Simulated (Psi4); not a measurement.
Run report: GeBH4, single-point calculation

GeBH4, multiplicity 2, computed with DSD-PBEB95/def2-TZVP, UKS (Psi4 1.11).

The geometry comes from this level: GFN2-xTB.

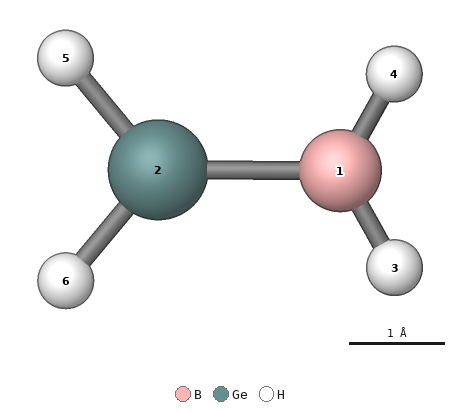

Figure 1. The structure (ball-and-stick view, seen on its broad side; atoms are numbered from 1 in the order of the input). Sticks mark near contacts.

## Input file (run.py)
```python
import psi4

psi4.set_memory('1600 MB')
psi4.set_num_threads(1)
psi4.core.set_output_file('output.dat', False)

molecule = psi4.geometry("""
0 2
B     -0.012800    -1.089570     0.124830
Ge     0.012730     0.820130    -0.090400
H     -0.774610    -1.570630     0.870550
H      0.740510    -1.741390    -0.487720
H      0.891660     1.692480    -0.985930
H     -0.857490     1.888970     0.568670
""")

options = {'basis': 'def2-TZVP', 'reference': 'uks', 'scf_type': 'mem_df', 'freeze_core': True}
psi4.set_options(options)

E, wfn = psi4.energy('DSD-PBEB95', return_wfn=True)
print('E =', round(E, 9))
for k, v in sorted(psi4.core.scalar_variables().items()):
    print(f'{k:45s} {v:18.10f}')
```

Run on 1 thread of Intel Xeon (Sapphire Rapids), 16 GiB of memory available, shared host.

Command:
```bash
python run.py
```

## Output
```
=> Loading Basis Set <=

    Name: DEF2-TZVP
    Role: ORBITAL
    Keyword: BASIS

         ---------------------------------------------------------
                                   SCF
                              UKS Reference
                        1 Threads,   1525 MiB Core
         ---------------------------------------------------------

  ==> Geometry <==

    Molecular point group: c1
    Full point group: C1

    Geometry (in Angstrom), charge = 0, multiplicity = 2:

       Center              X                  Y                   Z               Mass
    ------------   -----------------  -----------------  -----------------  -----------------
         B           -0.021794514305    -1.639256654067     0.184888174445    11.009305360000
         GE           0.003735485695     0.270443345933    -0.030341825555    73.921177761000
         H           -0.783604514305    -2.120316654067     0.930608174445     1.007825032230
         H            0.731515485695    -2.291076654067    -0.427661825555     1.007825032230
         H            0.882665485695     1.142793345933    -0.925871825555     1.007825032230
         H           -0.866484514305     1.339283345933     0.628728174445     1.007825032230

  Running in c1 symmetry.

  Rotational constants: A =      3.45411  B =      0.34740  C =      0.31566 [cm^-1]
  Rotational constants: A = 103551.63639  B =  10414.75609  C =   9463.11876 [MHz]
  Nuclear repulsion =   86.055500737404273

  Charge       = 0
  Multiplicity = 2
  Electrons    = 41
  Nalpha       = 21
  Nbeta        = 20

  ==> Algorithm <==

  SCF Algorithm Type is MEM_DF.
  DIIS enabled.
  MOM disabled.
  Fractional occupation disabled.
  Guess Type is SAD.
  Energy threshold   = 1.00e-06
  Density threshold  = 1.00e-06
  Integral threshold = 1.00e-12

  ==> Primary Basis <==

  Basis Set: DEF2-TZVP
    Blend: DEF2-TZVP
    Number of shells: 43
    Number of basis functions: 103
    Number of Cartesian functions: 115
    Spherical Harmonics?: true
    Max angular momentum: 3

  ==> DFT Potential <==

   => LibXC <=

    Version 7.1.2

   => Composite Functional: DSD-PBEB95 <=

    DSD-PBEB95 SCS Double Hybrid Meta-GGA XC Functional (not dispersion corrected)

    Deriv               =              1
    GGA                 =           TRUE
    Meta                =           TRUE

    Exchange Hybrid     =           TRUE
    MP2 Hybrid          =           TRUE

   => Exchange Functionals <=

    0.3100     XC_GGA_X_PBE

   => Exact (HF) Exchange <=

    0.6900               HF

   => Correlation Functionals <=

    0.5400   XC_MGGA_C_BC95

   => MP2 Correlation <=

    MP2 SCS Hybrid      =           TRUE
    MP2 OS Alpha        =       0.480000
    MP2 SS Alpha        =       0.220000

   => LibXC Density Thresholds  <==

    XC_MGGA_C_BC95:  1.00E-14
    XC_GGA_X_PBE:  1.00E-15

   => Molecular Quadrature <=

    Radial Scheme          =       TREUTLER
    Pruning Scheme         =           NONE
    Nuclear Scheme         =       TREUTLER

    Blocking Scheme        =         OCTREE
    BS radius alpha        =              1
    Pruning alpha          =              1
    Radial Points          =             75
    Spherical Points       =            302
    Total Points           =         130701
    Total Blocks           =           1034
    Max Points             =            255
    Max Functions          =            102
    Weights Tolerance      =       1.00E-15

   => Loading Basis Set <=

    Name: (DEF2-TZVP AUX)
    Role: JKFIT
    Keyword: DF_BASIS_SCF

  ==> Integral Setup <==

  DFHelper Memory: AOs need 0.037 GiB; user supplied 0.310 GiB.
  SCF_SUBTYPE=INCORE selected. In-core MEM_DF algorithm will be used.
  Using in-core AOs.

  ==> MemDFJK: Density-Fitted J/K Matrices <==

    J tasked:                   Yes
    K tasked:                   Yes
    wK tasked:                   No
    Memory [MiB]:               317
    Algorithm:                 Core
    Schwarz Cutoff:           1E-12
    Mask sparsity (%):       0.3016
    Fitting Condition:        1E-10

   => Auxiliary Basis Set <=

  Basis Set: (DEF2-TZVP AUX)
    Blend: DEF2-UNIVERSAL-JKFIT
    Number of shells: 109
    Number of basis functions: 413
    Number of Cartesian functions: 540
    Spherical Harmonics?: true
    Max angular momentum: 5

  Cached 100.0% of DFT collocation blocks in 0.808 [GiB].

  Minimum eigenvalue in the overlap matrix is 1.3712482569E-03.
  Reciprocal condition number of the overlap matrix is 2.3284103223E-04.
    Using symmetric orthogonalization.

  ==> Pre-Iterations <==

  SCF Guess: Superposition of Atomic Densities via on-the-fly atomic UHF (no occupation information).

   -------------------------
    Irrep   Nso     Nmo
   -------------------------
     A        103     103
   -------------------------
    Total     103     103
   -------------------------

  ==> Iterations <==

                           Total Energy        Delta E     RMS |[F,P]|

   @DF-UKS iter SAD: -2099.31889281864960   -2.09932e+03   0.00000e+00
   @DF-UKS iter   1: -2101.96202171530285   -2.64313e+00   2.78895e-02 DIIS/ADIIS
   @DF-UKS iter   2: -2101.63808577040845    3.23936e-01   3.52870e-02 DIIS/ADIIS
   @DF-UKS iter   3: -2103.33978413192199   -1.70170e+00   6.44263e-04 DIIS/ADIIS
   @DF-UKS iter   4: -2103.34227330850808   -2.48918e-03   2.71622e-04 DIIS/ADIIS
   @DF-UKS iter   5: -2103.34262724524660   -3.53937e-04   6.64987e-05 DIIS
   @DF-UKS iter   6: -2103.34266236876192   -3.51235e-05   1.67378e-05 DIIS
   @DF-UKS iter   7: -2103.34266686044202   -4.49168e-06   5.59947e-06 DIIS
   @DF-UKS iter   8: -2103.34266805672860   -1.19629e-06   2.22191e-06 DIIS
   @DF-UKS iter   9: -2103.34266826867042   -2.11942e-07   7.22934e-07 DIIS
  Energy and wave function converged.

  ==> Post-Iterations <==

   Electrons on quadrature grid:
      Nalpha   =   20.9999985785 ; deviation = -1.422e-06
      Nbeta    =   20.0000018938 ; deviation = 1.894e-06
      Ntotal   =   41.0000004723 ; deviation = 4.723e-07

   @Spin Contamination Metric:   5.440490899E-03
   @S^2 Expected:                7.500000000E-01
   @S^2 Observed:                7.554404909E-01
   @S   Expected:                5.000000000E-01
   @S   Observed:                5.000000000E-01

    Orbital Energies [Eh]
    ---------------------

    Alpha Occupied:

       1A   -402.708156     2A    -51.222593     3A    -45.481281
       4A    -45.477742     5A    -45.476560     6A     -7.272200
       7A     -6.812318     8A     -4.870747     9A     -4.862444
      10A     -4.860043    11A     -1.478656    12A     -1.476532
      13A     -1.474276    14A     -1.471374    15A     -1.468838
      16A     -0.700949    17A     -0.588502    18A     -0.463237
      19A     -0.408116    20A     -0.399564    21A     -0.276880

    Alpha Virtual:

      22A      0.018557    23A      0.091420    24A      0.101380
      25A      0.116260    26A      0.150761    27A      0.151157
      28A      0.173765    29A      0.195536    30A      0.232430
      31A      0.232863    32A      0.252337    33A      0.264972
      34A      0.318814    35A      0.382749    36A      0.416913
      37A      0.420800    38A      0.447558    39A      0.459081
      40A      0.486414    41A      0.509709    42A      0.554472
      43A      0.628259    44A      0.654712    45A      0.667272
      46A      0.703040    47A      0.710151    48A      0.859975
      49A      0.875368    50A      0.882028    51A      0.969365
      52A      1.003901    53A      1.021225    54A      1.050097
      55A      1.075876    56A      1.099777    57A      1.101278
      58A      1.124840    59A      1.158755    60A      1.231453
      61A      1.241626    62A      1.302476    63A      1.375630
      64A      1.421462    65A      1.604479    66A      1.649716
      67A      1.763415    68A      1.819084    69A      1.869471
      70A      1.903223    71A      1.933528    72A      1.979286
      73A      2.037206    74A      2.060513    75A      2.070660
      76A      2.078125    77A      2.129133    78A      2.144910
      79A      2.247459    80A      2.264906    81A      2.370060
      82A      2.413277    83A      2.530517    84A      2.630747
      85A      2.634262    86A      2.635456    87A      2.685324
      88A      2.750127    89A      2.814894    90A      2.875624
      91A      2.979551    92A      2.986252    93A      3.061775
      94A      3.108868    95A      3.132202    96A      3.199442
      97A      3.245557    98A      3.505753    99A      4.122632
     100A      4.676207   101A      4.978144   102A      6.129764
     103A     14.948074

    Beta Occupied:

       1A   -402.706815     2A    -51.222169     3A    -45.478354
       4A    -45.477478     5A    -45.476400     6A     -7.270718
       7A     -6.810138     8A     -4.863209     9A     -4.861906
      10A     -4.859901    11A     -1.475989    12A     -1.474014
      13A     -1.471421    14A     -1.471347    15A     -1.468833
      16A     -0.668518    17A     -0.578042    18A     -0.460137
      19A     -0.408204    20A     -0.390829

    Beta Virtual:

      21A     -0.053327    22A      0.064920    23A      0.106995
      24A      0.109615    25A      0.122874    26A      0.153344
      27A      0.158753    28A      0.180416    29A      0.219303
      30A      0.238334    31A      0.253072    32A      0.257197
      33A      0.275718    34A      0.343409    35A      0.385206
      36A      0.434178    37A      0.451210    38A      0.451667
      39A      0.464696    40A      0.500261    41A      0.513610
      42A      0.562893    43A      0.639606    44A      0.660005
      45A      0.684548    46A      0.708581    47A      0.717881
      48A      0.864453    49A      0.877727    50A      0.886067
      51A      0.992697    52A      1.026893    53A      1.029341
      54A      1.071477    55A      1.094689    56A      1.120977
      57A      1.124385    58A      1.129763    59A      1.170354
      60A      1.249372    61A      1.251331    62A      1.321032
      63A      1.396941    64A      1.431344    65A      1.616650
      66A      1.659848    67A      1.770449    68A      1.820709
      69A      1.885004    70A      1.913958    71A      1.939662
      72A      1.981684    73A      2.044368    74A      2.074660
      75A      2.075623    76A      2.094157    77A      2.139222
      78A      2.151206    79A      2.251078    80A      2.272820
      81A      2.389116    82A      2.418613    83A      2.541929
      84A      2.635068    85A      2.638783    86A      2.640218
      87A      2.692397    88A      2.755185    89A      2.829123
      90A      2.891793    91A      2.981252    92A      2.994038
      93A      3.067502    94A      3.111529    95A      3.137186
      96A      3.203589    97A      3.249205    98A      3.510455
      99A      4.141116   100A      4.680675   101A      4.982737
     102A      6.137221   103A     14.951187

    Final Occupation by Irrep:
              A
    DOCC [    20 ]
    SOCC [     1 ]
    NA   [    21 ]
    NB   [    20 ]

  @DF-UKS Final Energy: -2103.34266826867042

   => Energetics <=

    Nuclear Repulsion Energy =             86.0555007374042731
    One-Electron Energy =               -3101.7087780136030233
    Two-Electron Energy =                 938.9957096381831434
    DFT Exchange-Correlation Energy =     -26.6851006306548335
    Empirical Dispersion Energy =           0.0000000000000000
    VV10 Nonlocal Energy =                  0.0000000000000000
    Total Energy =                      -2103.3426682686704225

  UHF NO Occupations:
  HONO-2 :   19  A 1.9996418
  HONO-1 :   20  A 1.9981057
  HONO-0 :   21  A 1.0000000
  LUNO+0 :   22  A 0.0018943
  LUNO+1 :   23  A 0.0003582
  LUNO+2 :   24  A 0.0003073
  LUNO+3 :   25  A 0.0000938

Computation Completed

Properties will be evaluated at   0.000000,   0.000000,   0.000000 [a0]

Properties computed using the SCF density matrix

 Multipole Moments:

 ------------------------------------------------------------------------------------
     Multipole            Electronic (a.u.)      Nuclear  (a.u.)        Total (a.u.)
 ------------------------------------------------------------------------------------

 L = 1.  Multiply by 2.5417464519 to convert [e a0] to [Debye]
 Dipole X            :          0.0517906           -0.0478953            0.0038953
 Dipole Y            :          3.0297180           -2.7805672            0.2491507
 Dipole Z            :         -0.3291063            0.3010431           -0.0280631
 Magnitude           :                                                    0.2507565

 ------------------------------------------------------------------------------------

	total time  =         11 seconds =       0.18 minutes

   => Loading Basis Set <=

    Name: (DEF2-TZVP AUX)
    Role: RIFIT
    Keyword: DF_BASIS_MP2

	 --------------------------------------------------------
	                          DF-MP2
	      2nd-Order Density-Fitted Moller-Plesset Theory
	              UMP2 Wavefunction,   1 Threads

	 --------------------------------------------------------

	 --------------------------------------------------------
	                 NBF =   103, NAUX =   295
	 --------------------------------------------------------
	   CLASS    FOCC     OCC    AOCC    AVIR     VIR    FVIR
	   ALPHA      10      21      11      82      82       0
	    BETA      10      20      10      83      83       0
	 --------------------------------------------------------

	-----------------------------------------------------------
	 ==================> DF-MP2 Energies <====================
	-----------------------------------------------------------
	 Reference Energy          =   -2103.3426682686704225 [Eh]
	 Singles Energy            =      -0.0000000000000000 [Eh]
	 Same-Spin Energy          =      -0.0989568177653415 [Eh]
	 Opposite-Spin Energy      =      -0.2898474880231067 [Eh]
	 Correlation Energy        =      -0.3888043057884482 [Eh]
	 Total Energy              =   -2103.7314725744590760 [Eh]
	-----------------------------------------------------------
	 ================> DF-SCS-MP2 Energies <==================
	-----------------------------------------------------------
	 SCS Same-Spin Scale       =       0.2200000000000000 [-]
	 SCS Opposite-Spin Scale   =       0.4800000000000000 [-]
	 SCS Same-Spin Energy      =      -0.0217704999083751 [Eh]
	 SCS Opposite-Spin Energy  =      -0.1391267942510912 [Eh]
	 SCS Correlation Energy    =      -0.3808025915495085 [Eh]
	 SCS Total Energy          =   -2103.7234708602200044 [Eh]
	-----------------------------------------------------------

    DSD-PBEB95 Energy Summary
    -------------------------
    DFT Reference Energy                  = -2103.3426682686704225
    Scaled MP2 Correlation                =    -0.1608972941594664
    @Final double-hybrid DFT total energy = -2103.5035655628298628

	total time  =          0 seconds =       0.00 minutes
```

## Standard output
```
E = -2103.503565563
CURRENT ENERGY                                  -2103.5035655628
CURRENT REFERENCE ENERGY                        -2103.3426682687
DD SOLVATION ENERGY                                 0.0000000000
DFT FUNCTIONAL TOTAL ENERGY                     -2103.3426682687
DFT TOTAL ENERGY                                -2103.5035655628
DFT VV10 ENERGY                                     0.0000000000
DFT XC ENERGY                                     -26.6851006307
DOUBLE-HYBRID CORRECTION ENERGY                    -0.1608972942
DSD-PBEB95 DOUBLE-HYBRID CORRECTION ENERGY         -0.1608972942
DSD-PBEB95 TOTAL ENERGY                         -2103.5035655628
GRID ELECTRONS ALPHA                               20.9999985785
GRID ELECTRONS BETA                                20.0000018938
GRID ELECTRONS TOTAL                               41.0000004723
NUCLEAR REPULSION ENERGY                           86.0555007374
ONE-ELECTRON ENERGY                             -3101.7087780136
PCM POLARIZATION ENERGY                             0.0000000000
PE ENERGY                                           0.0000000000
SCF ITERATION ENERGY                            -2103.3426682687
SCF ITERATIONS                                      9.0000000000
SCF TOTAL ENERGY                                -2103.3426682687
TWO-ELECTRON ENERGY                               938.9957096382
XC GRID RADIAL POINTS                              75.0000000000
XC GRID SPHERICAL POINTS                          302.0000000000
XC GRID TOTAL POINTS                           130701.0000000000
```

## Key numbers

```tsv
quantity	value
outcome	converged
total energy	−2103.503566 hartree
SCF energy	−2103.342668 hartree
basis functions	103
⟨S²⟩	0.755
wall time	13 s
peak memory	1.1 GiB
```
